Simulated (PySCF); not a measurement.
**Run report: C3H5F3O, geometry relaxation**

The run: geometry relaxation of C3H5F3O. Method and program: PBE0-D3(BJ)/def2-SVP geometry optimisation, gas phase (PySCF 2.14.0).

It belongs to a series of runs on one base structure; here: constitutional isomer.

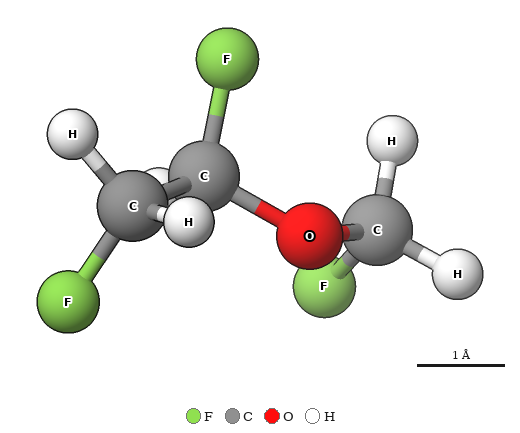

**Figure 1.** The input geometry (ball-and-stick view, seen at a tilt). Bond lengths as drawn: C–C 1.49 Å, C–F 1.35 to 1.39 Å, C–H 1.09 to 1.11 Å and C–O 1.37 to 1.41 Å.

## The input
```
{"job": {"xc": "PBE0", "basis": "def2-SVP", "d3": "d3bj", "grid": 1, "shake": 0.01, "kind": "geom"}, "charge": 0, "multiplicity": 1}
F     -2.282070     0.377560    -0.667190
C     -1.777230     0.422480     0.587730
O     -0.424060     0.619900     0.529850
C      0.360620    -0.421670     0.002240
F      0.306480    -1.490580     0.882320
C      1.773980     0.017450    -0.192070
F      1.930980     0.607510    -1.406360
H     -2.183790     1.291790     1.109940
H     -2.050110    -0.519630     1.085860
H     -0.103900    -0.805240    -0.925360
H      2.050660     0.735340     0.586790
H      2.438140    -0.863180    -0.161490
```

The first line tells a small driver script what to run in PySCF; the rest is the geometry in Å.

Command:
```bash
OMP_NUM_THREADS=1 python <driver script> task.json out
```

## The program's output
```
step   0  E = -491.18999221  max force = 0.037366
step   1  E = -491.19300294  max force = 0.012712
step   2  E = -491.19354692  max force = 0.003026
step   3  E = -491.19366649  max force = 0.001337
step   4  E = -491.19371740  max force = 0.001197
step   5  E = -491.19373584  max force = 0.000887
step   6  E = -491.19374440  max force = 0.000861
step   7  E = -491.19374841  max force = 0.000462
step   8  E = -491.19375067  max force = 0.000434
optimisation converged
```

## Trajectory as extended XYZ (Å, eV, eV/Å), 9 frames, from step=0 to step=8
```
12
Properties=species:S:1:pos:R:3:forces:R:3 step=0 energy=-13365.96049
F    -2.2821    0.3776   -0.6672   -0.3689  -0.0034  -0.4497
C    -1.7772    0.4225    0.5877    0.0849  -0.1729  -0.1988
O    -0.4241    0.6199    0.5299    1.4066  -0.2709  -0.1313
C     0.3606   -0.4217    0.0022   -1.9214  -0.4260   0.5569
F     0.3065   -1.4906    0.8823    0.3451   0.3643  -0.0439
C     1.7740    0.0175   -0.1921    0.5432  -0.0365  -0.1530
F     1.9310    0.6075   -1.4064   -0.1634   0.2514  -0.3095
H    -2.1838    1.2918    1.1099   -0.1608   0.1562   0.1915
H    -2.0501   -0.5196    1.0859    0.0612  -0.1107   0.1537
H    -0.1039   -0.8052   -0.9254    0.2574   0.2333  -0.1286
H     2.0507    0.7353    0.5868    0.0675   0.0413   0.2949
H     2.4381   -0.8632   -0.1615   -0.1514  -0.0261   0.2176
12
Properties=species:S:1:pos:R:3:forces:R:3 step=1 energy=-13366.04241
F    -2.1693    0.6510   -0.9013    0.0718   0.0370   0.1255
C    -1.6567    0.7790    0.3581   -0.1345  -0.0546   0.0300
O    -0.2746    0.7495    0.3298   -0.4360   0.0319   0.0976
C     0.2492   -0.5098    0.1349    0.6537   0.3956  -0.1218
F     0.0664   -1.2718    1.2542   -0.0347  -0.0855   0.0452
C     1.7405   -0.3364   -0.0982   -0.3132  -0.1158  -0.0241
F     1.9457    0.1519   -1.3549    0.0521  -0.0518   0.0415
H    -1.9628    1.7513    0.7782    0.0995  -0.0529  -0.0828
H    -2.0511   -0.0526    0.9748    0.0058   0.1114  -0.0865
H    -0.2313   -1.0053   -0.7232   -0.0766  -0.1703   0.0103
H     2.1246    0.3765    0.6478    0.0434  -0.0130   0.0378
H     2.2352   -1.3115    0.0263    0.0688  -0.0323  -0.0728
12
Properties=species:S:1:pos:R:3:forces:R:3 step=2 energy=-13366.05722
F    -2.1633    0.6719   -0.9115   -0.0033  -0.0256   0.0375
C    -1.6792    0.7784    0.3581    0.0552   0.0357  -0.1087
O    -0.2977    0.7488    0.3541    0.0634  -0.1350   0.0721
C     0.2640   -0.4983    0.1494   -0.0205   0.1239  -0.1556
F     0.0952   -1.2725    1.2649    0.0186  -0.0219   0.1213
C     1.7482   -0.3393   -0.1039   -0.1360   0.0506   0.0207
F     1.9498    0.1469   -1.3609    0.0067   0.0246  -0.0101
H    -1.9732    1.7536    0.7719    0.0088   0.0081   0.0123
H    -2.0997   -0.0474    0.9579    0.0179  -0.0180  -0.0087
H    -0.2259   -1.0137   -0.6957   -0.0048  -0.0262  -0.0028
H     2.1569    0.3630    0.6406    0.0379  -0.0112   0.0189
H     2.2407   -1.3196    0.0014   -0.0440  -0.0051   0.0031
12
Properties=species:S:1:pos:R:3:forces:R:3 step=3 energy=-13366.06047
F    -2.1440    0.6771   -0.9209   -0.0060  -0.0001   0.0021
C    -1.6749    0.7795    0.3536    0.0190   0.0171  -0.0550
O    -0.2952    0.7459    0.3686    0.0505  -0.0570   0.0201
C     0.2631   -0.4983    0.1582   -0.0607   0.0684  -0.0688
F     0.1096   -1.2698    1.2807    0.0112  -0.0135   0.0510
C     1.7404   -0.3375   -0.1073    0.0150  -0.0019  -0.0013
F     1.9339    0.1568   -1.3627   -0.0047   0.0233  -0.0031
H    -1.9696    1.7532    0.7696   -0.0180   0.0113   0.0061
H    -2.1025   -0.0498    0.9424   -0.0075  -0.0165   0.0214
H    -0.2346   -1.0184   -0.6808    0.0039  -0.0072   0.0278
H     2.1638    0.3553    0.6389    0.0015  -0.0213   0.0036
H     2.2258   -1.3222   -0.0139   -0.0042  -0.0028  -0.0041
12
Properties=species:S:1:pos:R:3:forces:R:3 step=4 energy=-13366.06185
F    -2.1221    0.6857   -0.9311    0.0018   0.0063  -0.0114
C    -1.6708    0.7830    0.3497   -0.0175  -0.0047   0.0013
O    -0.2918    0.7434    0.3864    0.0108   0.0204  -0.0081
C     0.2626   -0.4986    0.1708   -0.0457  -0.0105   0.0086
F     0.1280   -1.2678    1.3003    0.0058   0.0132  -0.0118
C     1.7348   -0.3403   -0.1147    0.0616  -0.0108  -0.0113
F     1.9128    0.1724   -1.3653   -0.0088   0.0033   0.0089
H    -1.9705    1.7560    0.7651   -0.0022   0.0007   0.0020
H    -2.1096   -0.0480    0.9293   -0.0060   0.0027   0.0143
H    -0.2476   -1.0226   -0.6578    0.0011  -0.0094   0.0197
H     2.1749    0.3379    0.6352   -0.0087  -0.0132   0.0065
H     2.2153   -1.3292   -0.0413    0.0079   0.0019  -0.0188
12
Properties=species:S:1:pos:R:3:forces:R:3 step=5 energy=-13366.06236
F    -2.1085    0.6934   -0.9352   -0.0004   0.0031  -0.0036
C    -1.6677    0.7877    0.3493   -0.0150  -0.0024   0.0204
O    -0.2889    0.7420    0.3975   -0.0070   0.0358  -0.0209
C     0.2615   -0.5004    0.1796   -0.0045  -0.0456   0.0452
F     0.1418   -1.2659    1.3145   -0.0019   0.0216  -0.0305
C     1.7313   -0.3452   -0.1228    0.0377  -0.0047  -0.0130
F     1.8948    0.1855   -1.3678   -0.0038  -0.0014   0.0078
H    -1.9665    1.7618    0.7630    0.0007  -0.0012  -0.0004
H    -2.1151   -0.0413    0.9259   -0.0018   0.0072   0.0005
H    -0.2595   -1.0284   -0.6392   -0.0012  -0.0054   0.0068
H     2.1837    0.3195    0.6318   -0.0080  -0.0065   0.0051
H     2.2090   -1.3367   -0.0702    0.0053  -0.0005  -0.0175
12
Properties=species:S:1:pos:R:3:forces:R:3 step=6 energy=-13366.06259
F    -2.1039    0.6985   -0.9317    0.0007   0.0030  -0.0023
C    -1.6636    0.7949    0.3527   -0.0019  -0.0083   0.0258
O    -0.2846    0.7419    0.4022   -0.0174   0.0307  -0.0228
C     0.2602   -0.5032    0.1852    0.0180  -0.0443   0.0403
F     0.1514   -1.2631    1.3247   -0.0036   0.0194  -0.0266
C     1.7284   -0.3528   -0.1327   -0.0020   0.0053  -0.0043
F     1.8800    0.1973   -1.3704    0.0000  -0.0034   0.0058
H    -1.9581    1.7718    0.7629    0.0067  -0.0003  -0.0013
H    -2.1166   -0.0294    0.9321    0.0027   0.0058  -0.0027
H    -0.2713   -1.0342   -0.6245   -0.0026  -0.0027  -0.0040
H     2.1916    0.2972    0.6281   -0.0004  -0.0025   0.0018
H     2.2024   -1.3470   -0.1021   -0.0003  -0.0028  -0.0096
12
Properties=species:S:1:pos:R:3:forces:R:3 step=7 energy=-13366.06270
F    -2.1077    0.7014   -0.9222   -0.0019  -0.0012   0.0011
C    -1.6589    0.8027    0.3591    0.0111   0.0022   0.0183
O    -0.2798    0.7435    0.3997   -0.0128   0.0079  -0.0152
C     0.2583   -0.5058    0.1857    0.0230  -0.0156   0.0138
F     0.1541   -1.2594    1.3286   -0.0043   0.0038  -0.0053
C     1.7257   -0.3615   -0.1418   -0.0238   0.0070   0.0021
F     1.8716    0.2040   -1.3729    0.0027  -0.0014  -0.0002
H    -1.9453    1.7836    0.7652    0.0028   0.0005   0.0004
H    -2.1126   -0.0154    0.9467    0.0037   0.0022  -0.0063
H    -0.2814   -1.0382   -0.6175   -0.0017  -0.0002  -0.0076
H     2.1974    0.2755    0.6247    0.0045  -0.0012  -0.0003
H     2.1944   -1.3586   -0.1285   -0.0033  -0.0040  -0.0008
12
Properties=species:S:1:pos:R:3:forces:R:3 step=8 energy=-13366.06276
F    -2.1166    0.7028   -0.9092   -0.0013   0.0013  -0.0020
C    -1.6539    0.8110    0.3667    0.0109  -0.0026   0.0079
O    -0.2748    0.7465    0.3928   -0.0022  -0.0068  -0.0044
C     0.2561   -0.5071    0.1822    0.0097   0.0129  -0.0131
F     0.1505   -1.2562    1.3271   -0.0024  -0.0078   0.0106
C     1.7234   -0.3705   -0.1489   -0.0223   0.0037   0.0062
F     1.8700    0.2045   -1.3754    0.0018  -0.0004  -0.0025
H    -1.9322    1.7957    0.7692    0.0031   0.0017   0.0005
H    -2.1045   -0.0015    0.9639    0.0016   0.0003  -0.0011
H    -0.2890   -1.0389   -0.6179   -0.0002   0.0016  -0.0048
H     2.2014    0.2565    0.6219    0.0052  -0.0008  -0.0015
H     2.1855   -1.3709   -0.1459   -0.0038  -0.0031   0.0042
```

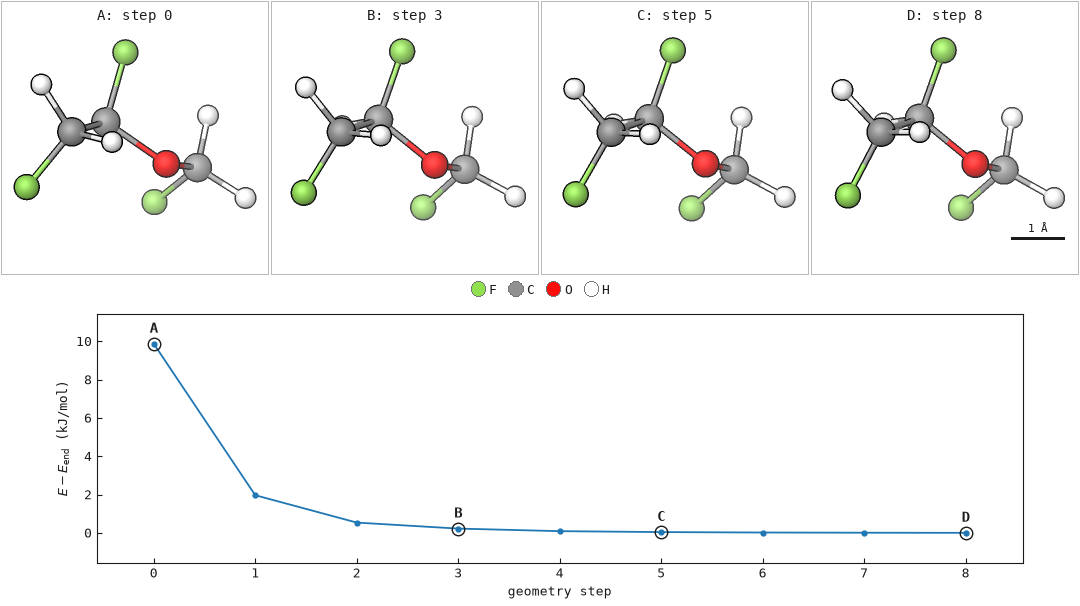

**Figure 2.** Frames of the relaxation (ball-and-stick view, seen at a tilt) above the curves, on which the letters mark them (steps are counted from 0).

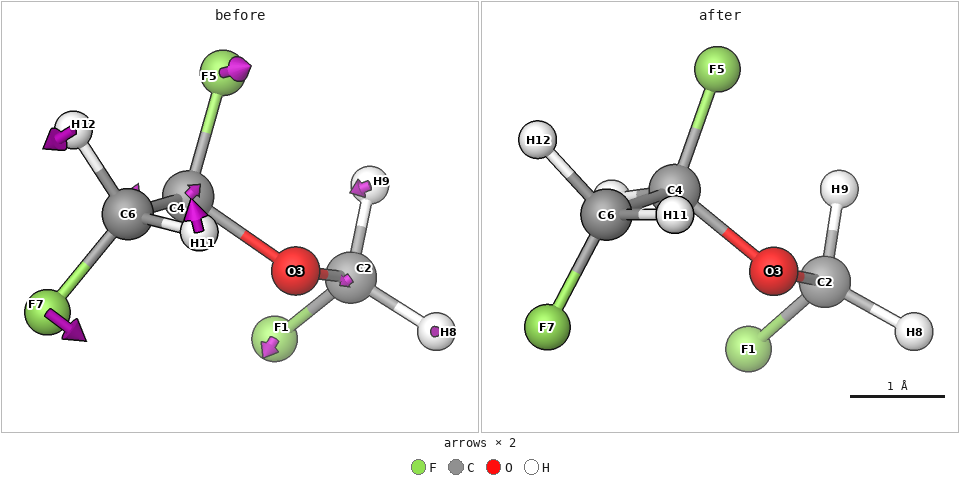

**Figure 3.** Before (left) and after (right) the relaxation, at one scale (ball-and-stick view, seen at a tilt). The pink arrows give the displacements, magnified 2 times. The energy falls by 9.87 kJ/mol in 8 geometry steps. Largest force component: 1.9 eV/Å at the start, 0.022 eV/Å at the end. The atom that moves furthest after the best rigid fit is F7 (0.27 Å). By element the largest moves are F 0.27 Å, H 0.23 Å, C 0.10 Å, O 0.03 Å. Among the contacts that change: O3–C4 1.407 → 1.378 Å, C4–C6 1.493 → 1.510 Å, C4–F5 1.386 → 1.372 Å, C2–O3 1.369 → 1.381 Å. Among the angles that change: F5–C4–H10 104.4° → 107.7°, F5–C4–C6 110.3° → 107.9°, F7–C6–H12 107.6° → 109.9°. (Atoms are counted from 1 in the order of the input.)

## Results in brief

- outcome: converged
- total energy: −491.193751 hartree
- dipole moment: 1.53 D
- point group: C1
- hardware: 1 CPU thread, shared host
- wall time: 39 s
- peak memory: 0.52 GiB

Hardware: one thread of Arm Neoverse V2. The machine was shared with other jobs.
